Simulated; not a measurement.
# Pd(100) / 3 layers LiH / Pd(100) under bias, part 2 of 2

Aim: the current through Pd(100) / 3 layers LiH / Pd(100) against voltage, with the density solved under bias.

unnamed code; plane-wave DFT, PBE+D3(BJ), PAW files; relaxation of a short slab with its lowest layers held; PAW set soft_1 (the session's first sound run).

So far: The structure; Relaxation of a short slab.

## Step 2: Relaxation of a short slab (continued)

Step by step:

| step | energy less that of the first step (eV) | largest force component (eV/Å) |
| --- | --- | --- |
| 1 | 0.0000 | 1.0677 |
| 2 | -0.2033 | 0.2189 |
| 3 | -0.2482 | 0.2110 |
| 4 | -0.2829 | 0.0682 |
| 5 | -0.2973 | 0.0541 |
| 6 | -0.2973 | 0.0602 |
| 7 | -0.2982 | 0.0171 |

Relaxation step 6 was tried and not accepted.

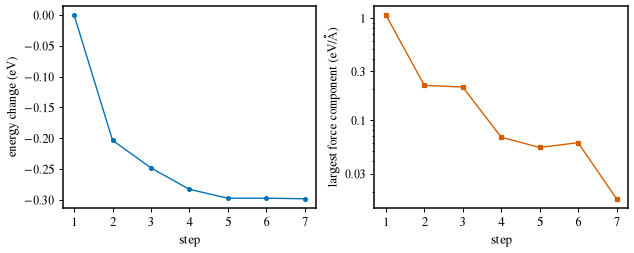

Energy and largest force along the relaxation.

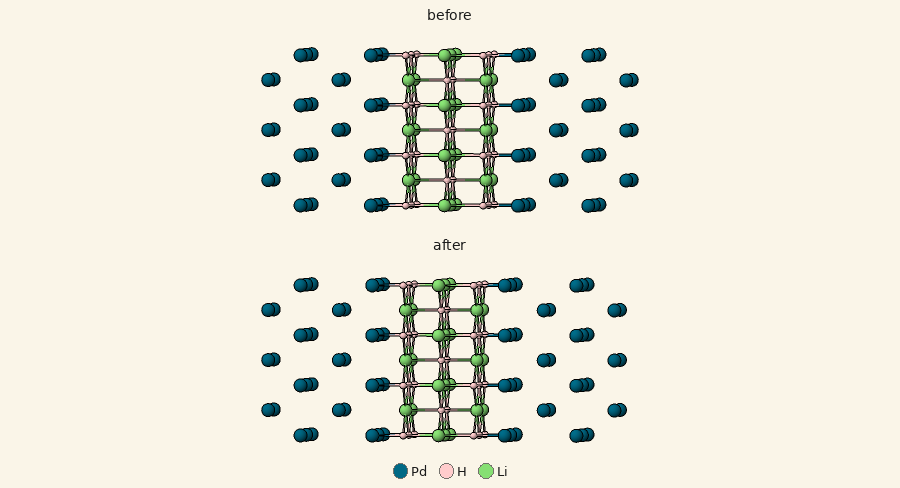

The structure before and after the relaxation, drawn at the same scale.

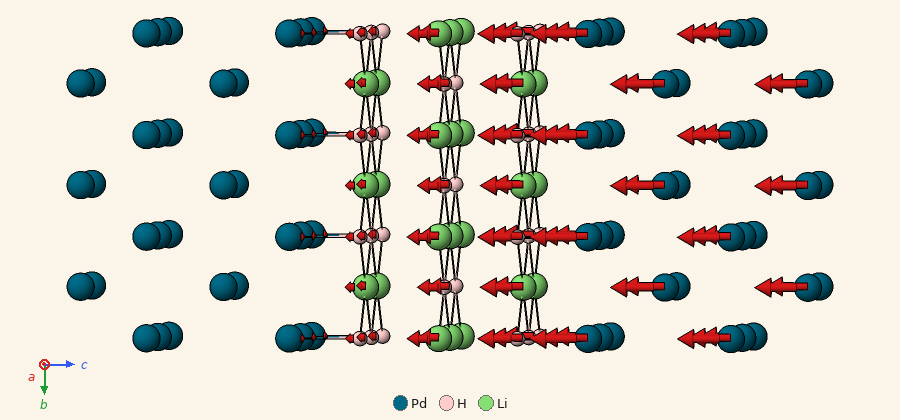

Displacements in the relaxation, exaggerated; the longest in the cell stands for 0.73 Å. 2×3×1 cells are drawn. Some periodic images of atoms are drawn too.

The atoms that moved most (Å):

| atom | dx | dy | dz | length |
| --- | --- | --- | --- | --- |
| Pd11 | 0.000 | 0.000 | -0.734 | 0.734 |
| Pd12 | 0.000 | 0.000 | -0.677 | 0.677 |
| Pd13 | 0.000 | 0.000 | -0.659 | 0.659 |
| Pd14 | 0.000 | 0.000 | -0.655 | 0.655 |
| H9 | 0.000 | 0.000 | -0.523 | 0.523 |
| Li10 | 0.000 | 0.000 | -0.503 | 0.503 |
| Li8 | 0.000 | 0.000 | -0.328 | 0.328 |
| H7 | 0.000 | 0.000 | -0.328 | 0.328 |

The relaxed structure:

```cif
data_structure
_symmetry_space_group_name_H-M 'P 1'
_symmetry_Int_Tables_number 1
_cell_length_a 2.7505
_cell_length_b 2.7505
_cell_length_c 34.8057
_cell_angle_alpha 90.000
_cell_angle_beta 90.000
_cell_angle_gamma 90.000
_cell_volume 263.31
loop_
_atom_site_label
_atom_site_type_symbol
_atom_site_fract_x
_atom_site_fract_y
_atom_site_fract_z
_atom_site_occupancy
Pd1 Pd 0.50000 0.50000 0.17239 1
Pd2 Pd 0.00000 0.00000 0.22826 1
Pd3 Pd 0.50000 0.50000 0.28466 1
Pd4 Pd 0.00000 0.00000 0.34218 1
H5 H 0.00000 0.00000 0.39146 1
Li6 Li 0.50000 0.50000 0.39091 1
H7 H 0.50000 0.50000 0.44748 1
Li8 Li 0.00000 0.00000 0.44748 1
H9 H 0.00000 0.00000 0.50344 1
Li10 Li 0.50000 0.50000 0.50403 1
Pd11 Pd 0.00000 0.00000 0.55269 1
Pd12 Pd 0.50000 0.50000 0.61022 1
Pd13 Pd 0.00000 0.00000 0.66662 1
Pd14 Pd 0.50000 0.50000 0.72261 1
```

This step gave:

| Item | Value |
| --- | --- |
| free energy | -56451.8035 eV |
| energy at zero smearing | -56451.5608 eV |
| Fermi energy | 7.342 eV |

The largest force component on a free atom ends at 0.017 eV/Å, under the tolerance of 0.03, after 7 steps.

## Step 3: The bias sweep

This step: plane-wave DFT, PBE, PAW files; density and current solved under bias between two reservoirs (Landauer), middle relaxed in a short slab, bulk layers laid on; PAW set soft_1.

System of this step: Pd(100) / 3 layers LiH / Pd(100). The cell holds 31 atoms: 25 Pd, 3 H and 3 Li. Cell: a = 2.751 Å, b = 2.751 Å, c = 66.192 Å, α = 90.0°, β = 90.0°, γ = 90.0°. It derives from LiH and Pd. Regions: left lead, 13 atoms (13 Pd); barrier, 6 atoms (3 H and 3 Li); right lead, 12 atoms (12 Pd). Vacuum lies along c.

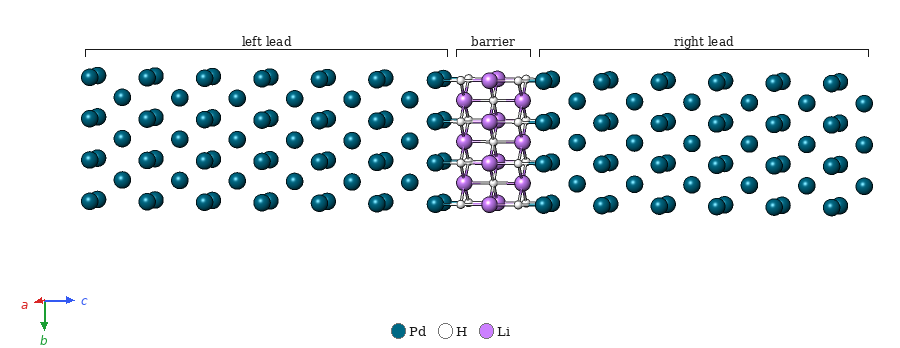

The cell of this step (palladium blue, hydrogen white, lithium purple). 1×3×1 cells are drawn. Some periodic images of atoms are drawn too.

The input, input.yaml:

```yaml
crystal:
  lattice:
    - [2.7505039575, 0.0, 0.0]
    - [0.0, 2.7505039575, 0.0]
    - [0.0, 0.0, 66.1923857464]
  atoms:
    - { symbol: Pd, position: [0.0, 0.0, 0.1057523448] }
    - { symbol: Pd, position: [0.5, 0.5, 0.1351348784] }
    - { symbol: Pd, position: [0.0, 0.0, 0.164517412] }
    - { symbol: Pd, position: [0.5, 0.5, 0.1938999457] }
    - { symbol: Pd, position: [0.0, 0.0, 0.2232824793] }
    - { symbol: Pd, position: [0.5, 0.5, 0.2526650129] }
    - { symbol: Pd, position: [0.0, 0.0, 0.2820475465] }
    - { symbol: Pd, position: [0.5, 0.5, 0.3114300802] }
    - { symbol: Pd, position: [0.0, 0.0, 0.3408126138] }
    - { symbol: Pd, position: [0.5, 0.5, 0.3701951474] }
    - { symbol: Pd, position: [0.0, 0.0, 0.3995776811] }
    - { symbol: Pd, position: [0.5, 0.5, 0.4292307185] }
    - { symbol: Pd, position: [0.0, 0.0, 0.4594796972] }
    - { symbol: H, position: [0.0, 0.0, 0.4853921528] }
    - { symbol: Li, position: [0.5, 0.5, 0.485099626] }
    - { symbol: H, position: [0.5, 0.5, 0.5148494489] }
    - { symbol: Li, position: [0.0, 0.0, 0.5148458517] }
    - { symbol: H, position: [0.0, 0.0, 0.5442715135] }
    - { symbol: Li, position: [0.5, 0.5, 0.5445803837] }
    - { symbol: Pd, position: [0.0, 0.0, 0.570170149] }
    - { symbol: Pd, position: [0.5, 0.5, 0.6004223189] }
    - { symbol: Pd, position: [0.0, 0.0, 0.6298048526] }
    - { symbol: Pd, position: [0.5, 0.5, 0.6591873862] }
    - { symbol: Pd, position: [0.0, 0.0, 0.6885699198] }
    - { symbol: Pd, position: [0.5, 0.5, 0.7179524535] }
    - { symbol: Pd, position: [0.0, 0.0, 0.7473349871] }
    - { symbol: Pd, position: [0.5, 0.5, 0.7767175207] }
    - { symbol: Pd, position: [0.0, 0.0, 0.8061000543] }
    - { symbol: Pd, position: [0.5, 0.5, 0.835482588] }
    - { symbol: Pd, position: [0.0, 0.0, 0.8648651216] }
    - { symbol: Pd, position: [0.5, 0.5, 0.8942476552] }
kpoints:
  mp_grid: { grid: [7, 7, 1] }
hamiltonian:
  xc: pbe
  pseudopotentials: { kind: paw, paw: { folder: soft_1 } }
scf:
  occupations: { method: fermi_dirac, width: 0.1 }
  max_iter: 80
output:
  current_voltage:
    leads: [[4, 6], [25, 27]]
    bias: [0.25, 0.5, 1.0]
    kmesh: [20, 20]
    de: 0.036
    electrode_ends: [12, 19]
  write_potential: true
  write_density: true
  volumetric_format: npy
  elf: true
```

Run with:

```console
$ dft run input.yaml --threads 4 --pin off --max-ram 15360MiB --backend cpu --events-out ev --progress --plain --runs-dir out
```

Numbers of over 12 decimals in the logs are rounded to 6 here.

The log of the run:

```text
[...]
Crystal: 31 atoms, lattice volume = 500.763 Å³
Basis set: ecut = 420 eV, 9977 PW (Γ)
Bands: 278, of which v1, the nominal top of the filled ones, is band 231 counted from 1 (230 counted from 0)
Symmetry: 8 space group operations
[...]
k-points: 10 of 49
[...]
SCF iter   1: F=—  HF=-175029.282285 eV  |F-HF|=—  |Δ(HF+E_count)|=         —  Δρ=1.69e-1  dr2=2.96e3  ethr=3.10e-3  ⟨swp⟩=6.5  Hψ=10923  notcnv=0  defer=86
[...]
SCF iter  15: F=-174986.048494 eV  HF=-174986.048494 eV  |F-HF|=1.35e-8  |Δ(HF+E_count)|=   4.31e-9  Δρ=9.78e-7  dr2=1.57e-8  ethr=2.16e-11  ⟨swp⟩=13.3  Hψ=9878  notcnv=0
SCF 1 converged in 15 iterations: F = -174986.048494 eV  dr2 = 1.57e-8
[...]
bias +0 V, iteration  1: dr2 3.83e-1 eV, mean Fermi level 13.8714 eV
bias +0 V, iteration  2: dr2 1.62e-2 eV, mean Fermi level 13.8659 eV
bias +0 V, iteration  3: dr2 7.08e-3 eV, mean Fermi level 13.8737 eV
bias +0 V, iteration  4: dr2 9.40e-4 eV, mean Fermi level 13.8698 eV
bias +0 V, iteration  5: dr2 1.61e-4 eV, mean Fermi level 13.8712 eV
bias +0 V, iteration  6: dr2 1.99e-5 eV, mean Fermi level 13.8711 eV
bias +0 V, iteration  7: dr2 4.86e-6 eV, mean Fermi level 13.8711 eV
bias +0 V, iteration  8: dr2 1.15e-6 eV, mean Fermi level 13.8710 eV
bias +0 V, iteration  9: dr2 2.59e-7 eV, mean Fermi level 13.8710 eV
bias +0 V, iteration 10: dr2 3.24e-8 eV, mean Fermi level 13.8710 eV
bias +0.25 V, iteration  1: dr2 8.18e2 eV, mean Fermi level 13.8830 eV
bias +0.25 V, iteration  2: dr2 1.42e2 eV, mean Fermi level 13.8674 eV
bias +0.25 V, iteration  3: dr2 2.83e-1 eV, mean Fermi level 13.8687 eV
bias +0.25 V, iteration  4: dr2 1.00e-2 eV, mean Fermi level 13.8671 eV
bias +0.25 V, iteration  5: dr2 1.74e-3 eV, mean Fermi level 13.8673 eV
bias +0.25 V, iteration  6: dr2 4.96e-5 eV, mean Fermi level 13.8672 eV
bias +0.25 V, iteration  7: dr2 1.24e-4 eV, mean Fermi level 13.8673 eV
bias +0.25 V, iteration  8: dr2 3.21e-5 eV, mean Fermi level 13.8672 eV
bias +0.25 V, iteration  9: dr2 4.14e-6 eV, mean Fermi level 13.8672 eV
bias +0.25 V, iteration 10: dr2 8.28e-7 eV, mean Fermi level 13.8672 eV
bias +0.25 V, iteration 11: dr2 1.17e-7 eV, mean Fermi level 13.8672 eV
bias +0.25 V, iteration 12: dr2 1.05e-8 eV, mean Fermi level 13.8672 eV
bias +0.5 V, iteration  1: dr2 1.16e-3 eV, mean Fermi level 13.8637 eV
bias +0.5 V, iteration  2: dr2 6.54e-4 eV, mean Fermi level 13.8634 eV
bias +0.5 V, iteration  3: dr2 3.40e-4 eV, mean Fermi level 13.8637 eV
bias +0.5 V, iteration  4: dr2 5.21e-5 eV, mean Fermi level 13.8636 eV
bias +0.5 V, iteration  5: dr2 4.19e-6 eV, mean Fermi level 13.8637 eV
bias +0.5 V, iteration  6: dr2 3.62e-6 eV, mean Fermi level 13.8636 eV
bias +0.5 V, iteration  7: dr2 1.85e-7 eV, mean Fermi level 13.8636 eV
bias +0.5 V, iteration  8: dr2 2.24e-7 eV, mean Fermi level 13.8636 eV
bias +0.5 V, iteration  9: dr2 1.92e-8 eV, mean Fermi level 13.8636 eV
bias +1 V, iteration  1: dr2 4.77e-2 eV, mean Fermi level 13.8580 eV
bias +1 V, iteration  2: dr2 1.42e-1 eV, mean Fermi level 13.8565 eV
bias +1 V, iteration  3: dr2 1.08e-1 eV, mean Fermi level 13.8567 eV
bias +1 V, iteration  4: dr2 6.98e-3 eV, mean Fermi level 13.8565 eV
bias +1 V, iteration  5: dr2 8.14e-4 eV, mean Fermi level 13.8566 eV
bias +1 V, iteration  6: dr2 9.86e-5 eV, mean Fermi level 13.8565 eV
bias +1 V, iteration  7: dr2 6.48e-5 eV, mean Fermi level 13.8566 eV
bias +1 V, iteration  8: dr2 6.97e-5 eV, mean Fermi level 13.8566 eV
bias +1 V, iteration  9: dr2 5.10e-6 eV, mean Fermi level 13.8566 eV
bias +1 V, iteration 10: dr2 1.51e-5 eV, mean Fermi level 13.8565 eV
bias +1 V, iteration 11: dr2 1.18e-5 eV, mean Fermi level 13.8565 eV
bias +1 V, iteration 12: dr2 4.59e-6 eV, mean Fermi level 13.8566 eV
bias +1 V, iteration 13: dr2 9.35e-7 eV, mean Fermi level 13.8566 eV
bias +1 V, iteration 14: dr2 1.74e-7 eV, mean Fermi level 13.8566 eV
bias +1 V, iteration 15: dr2 4.27e-8 eV, mean Fermi level 13.8566 eV
transmission: 317 of 3168 steps passed
transmission: 636 of 3168 steps passed
[...]
transmission: 3168 of 3168 steps passed
[...]
SCF converged after 15 iterations
Free energy (F): -174986.048494 eV
[...]
Internal energy: -174984.484975 eV  (E = F + TS)
E sigma→0 (E₀):  -174985.266735 eV
Entropy (-TS):   -1.563518 eV (-50.436 meV/atom)
Fermi energy:    13.865588 eV
[...]
--- Band table (eV; the first three rows and the last of 10) ---
  k-point 0: bands = [... 227 lower, 13.4613, 13.5513, 13.5831, 13.6534, 13.6534, 13.6687, 13.6845, 13.7116, ... 43 higher]
  k-point 1: bands = [... 227 lower, 13.3370, 13.3684, 13.3736, 13.3906, 13.4588, 13.5339, 13.5751, 13.6448, ... 43 higher]
  k-point 2: bands = [... 227 lower, 13.4271, 13.5283, 13.5308, 13.6101, 13.6195, 13.6370, 13.6848, 13.7524, ... 43 higher]
  k-point 9: bands = [... 227 lower, 14.2077, 14.2141, 14.2146, 14.2379, 15.8030, 16.1998, 16.2281, 16.5841, ... 43 higher]
--- Current–voltage curve ---
  leads      : [4, 6] from 7.00 to 26.45 and [25, 27] from 39.74 to 59.19 Å, reservoirs outside 19.38 and 46.82
  electrodes : end at 30.41 and 37.74 Å
  density    : 314 bands, filled at a thermal energy of 1.000e-1 eV; current at 300 K
  bias (V)   current (A)   every other point   every other energy   edges, levels   drop (V)   electrons moved   misfit (meV)   iterations
        +0      0.0000e0            0.0000e0             0.0000e0        0.0000e0     +0.000            0.00e0           44.1   10
     +0.25     2.2857e-6           2.3063e-6            2.2872e-6       1.9809e-8     +0.243           3.09e-3           44.2   12
      +0.5     4.6393e-6           4.5837e-6            4.6423e-6       2.0725e-8     +0.486           6.18e-3           44.4   9
        +1     9.1507e-6           9.1262e-6            9.1462e-6       7.6726e-9     +0.969           1.23e-2           44.9   15
  At 0 V the conductance is 1.0008e-5 S, 1.3229e14 S/m².
```

It took 27 min on 4 threads of Arm Neoverse V1, shared host; peak memory 4 GiB; 84 min of CPU time.

In the SCF lines HF is the Harris–Foulkes energy and dr2 the Hartree energy of the density residual, in eV; the loop may stop once dr2 is under the threshold and the program's other checks hold. Hψ counts applications of the Hamiltonian.

This step gave:

- free energy: -174986.0485 eV
- energy at zero smearing: -174985.2667 eV
- Fermi energy: 13.87 eV
- conductance at 0 V: 1.32e14 S/m²
- conductance at 0 V per cell: 0.1292 G₀
- current at 0.25 V: 2.29e-6 A
- voltage drop at 0.25 V: 0.2432 V
- current at 0.5 V: 4.64e-6 A
- voltage drop at 0.5 V: 0.4861 V
- current at 1 V: 9.15e-6 A
- voltage drop at 1 V: 0.9694 V
- cell area: 7.565 Å²
- I/V at the lowest positive bias, per cell: 0.1180 G₀

Cell area 7.565 Å². Current through one cell, I against bias:

| bias (V) | current through one cell, I (μA) |
| --- | --- |
| 0.000 | 0 |
| 0.250 | 2.29 |
| 0.500 | 4.64 |
| 1.000 | 9.15 |

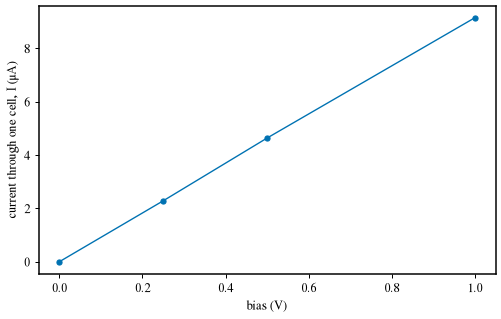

Current through one cell, I, plotted against bias.

Curves for up to five of the biases; the window between the two Fermi levels is ±V/2. Table of transmission per spin, zone mean by energy, zero at the mean Fermi level; read off at these points:

| energy (eV) | 0 V | 0.25 V | 0.5 V | 1 V |
| --- | --- | --- | --- | --- |
| -0.60 | - | - | - | 0.0692 |
| -0.40 | - | - | 0.109 | 0.0955 |
| -0.29 | - | 0.119 | 0.106 | 0.102 |
| -0.25 | 0.113 | 0.106 | 0.129 | 0.101 |
| -0.20 | 0.117 | 0.119 | 0.114 | 0.107 |
| -0.14 | 0.115 | 0.124 | 0.120 | 0.117 |
| -0.07 | 0.156 | 0.115 | 0.114 | 0.122 |
| 0.00 | 0.124 | 0.118 | 0.118 | 0.125 |
| 0.20 | 0.129 | 0.128 | 0.127 | 0.127 |
| 0.40 | - | - | 0.140 | 0.138 |
| 0.60 | - | - | - | 0.151 |

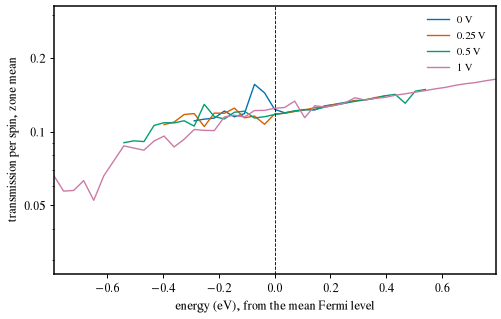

Transmission per spin, zone mean against energy.

The open channels of the leads at 0 V, zone mean by energy, zero at the Fermi level:

| energy (eV) | channels left | channels right |
| --- | --- | --- |
| -0.288 | 2.31 | 2.31 |
| -0.252 | 2.26 | 2.28 |
| -0.216 | 2.38 | 2.38 |
| -0.180 | 2.47 | 2.47 |
| -0.144 | 2.38 | 2.38 |
| -0.108 | 2.07 | 2.11 |
| -0.072 | 1.88 | 1.88 |
| -0.036 | 1.63 | 1.63 |
| 0.000 | 1.37 | 1.39 |
| 0.036 | 1.25 | 1.23 |
| 0.072 | 1.13 | 1.13 |
| 0.108 | 1.08 | 1.07 |
| 0.144 | 0.912 | 0.912 |
| 0.180 | 0.902 | 0.902 |
| 0.216 | 0.912 | 0.912 |
| 0.252 | 0.723 | 0.723 |
| 0.288 | 0.623 | 0.623 |

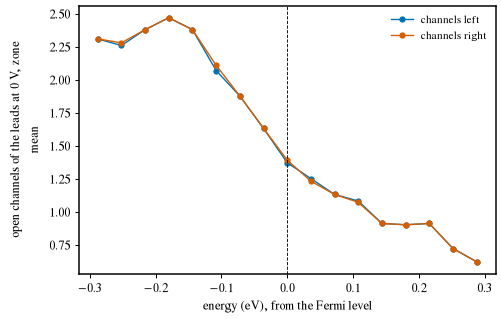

Open channels of the leads at 0 V, zone mean against energy.

The Hartree potential energy less that at 0 V, planar mean by z:

| z (Å) | 0.25 V (eV) | 0.5 V (eV) | 1 V (eV) |
| --- | --- | --- | --- |
| 5 | 0.109 | 0.217 | 0.434 |
| 10 | 0.121 | 0.241 | 0.483 |
| 15 | 0.119 | 0.239 | 0.478 |
| 20 | 0.117 | 0.234 | 0.467 |
| 25 | 0.118 | 0.236 | 0.471 |
| 30 | 0.120 | 0.240 | 0.476 |
| 35 | -0.0513 | -0.101 | -0.193 |
| 40 | -0.126 | -0.252 | -0.504 |
| 45 | -0.125 | -0.250 | -0.500 |
| 50 | -0.126 | -0.251 | -0.502 |
| 55 | -0.128 | -0.256 | -0.511 |
| 60 | -0.128 | -0.257 | -0.514 |
| 65 | -0.0295 | -0.0606 | -0.119 |

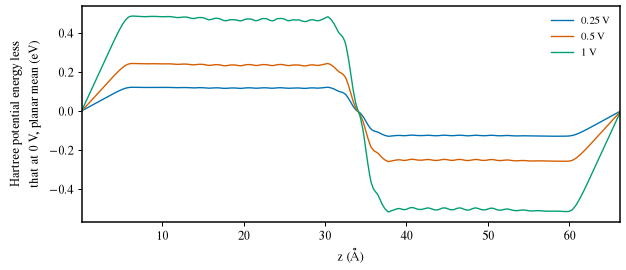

Hartree potential energy less that at 0 V, planar mean against z.

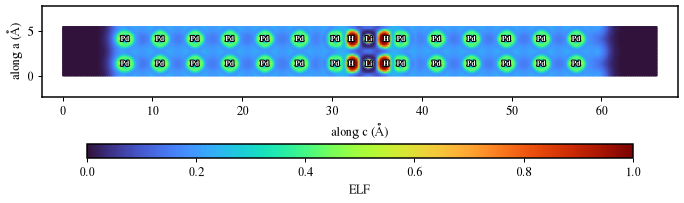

ELF in the ca plane at fractional y = 0.000, with atoms of Pd and H and Li within 0.2 Å of it. It is the smooth field of the valence electrons, not physical close to the nuclei. The map starts off the cell's origin, so that atoms lie inside it.

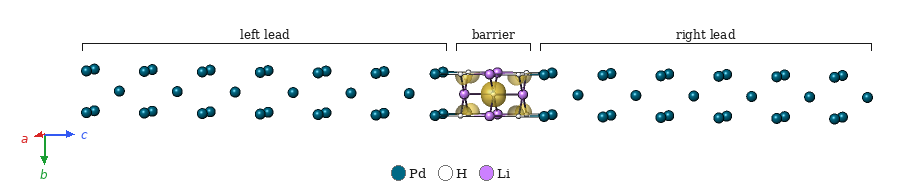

Surface of ELF = 0.85.

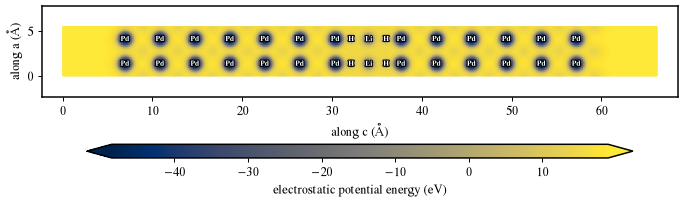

Electrostatic potential energy in the ca plane at fractional y = 0.000, with atoms of Pd and H and Li within 0.2 Å of it. With pseudopotentials it is smooth inside the atoms' cores, unlike the true potential. The map starts off the cell's origin, so that atoms lie inside it.

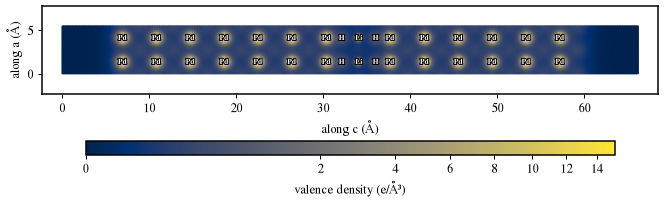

Valence density in the ca plane at fractional y = 0.000, with atoms of Pd and H and Li within 0.2 Å of it. It is the smooth field of the valence electrons, not physical close to the nuclei. The map starts off the cell's origin, so that atoms lie inside it. The colour scale is stretched toward low values.

The biased cycles converged, and the potential of a lead differs from one period to the next by at most 45 meV, within some hundredths of an eV as wanted.

By hand: at 1 V the transmission averages 0.118 per spin between −V/2 and V/2, so I ≈ G0 T V = 7.748×10⁻⁵ S × 0.118 × 1 V = 9.2e-6 A, against 9.2e-6 A from the program's sum.

## Step 4: Differences of the sweep

This step: plane-wave DFT, PBE, PAW files; density and current solved under bias between two reservoirs (Landauer), differences of the sweep; PAW set soft_1.

Table of dI/dV by differences by bias:

| bias (V) | dI/dV by differences (G0 a cell) |
| --- | --- |
| 0.125 | 0.118 |
| 0.375 | 0.122 |
| 0.750 | 0.116 |

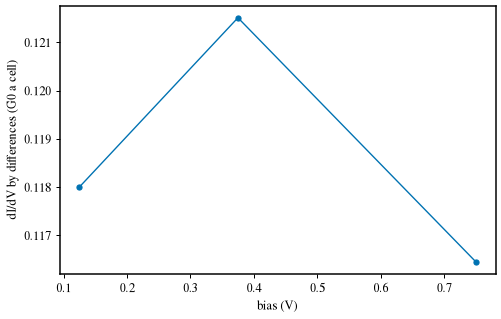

dI/dV by differences against bias.

## Step 5: Results

```
conductance at 0 V        : 1.3e14 S/m²
current density at 0.25 V : 3.02e13 A/m²
current density at 0.5 V  : 6.13e13 A/m²
current density at 1 V    : 1.21e14 A/m²
voltage drop at 1 V       : 0.969 V
```

In words: The junction passes 1.2e14 A/m² at 1 V and has a conductance of 1.3e14 S/m² at 0 V. With 0.13 G0 per surface cell the junction lies between tunnelling and contact. 96.9 % of the bias falls between the cuts in the two leads at 1 V, the rest at the reservoirs. I/V changes by a factor of 1.0 from 0.25 to 1 V: the curve is close to ohmic. On every other k-point the current differs by up to 1.2 % (at 0.5 V), a sign, though no proof, that the mesh serves. So thin a layer is no tunnel barrier yet. The LiH is strained by -4.7 % in plane.

[Logs are printed without paths, hosts, clocks, repeated set-up lines and the standing remarks that a program may print on its own settings, such as how far it seeks lower states.]

[Hosts, paths, dates, database ids (printed as entryN), source tags and the programs' standing remarks are cut or masked in the printed files.]
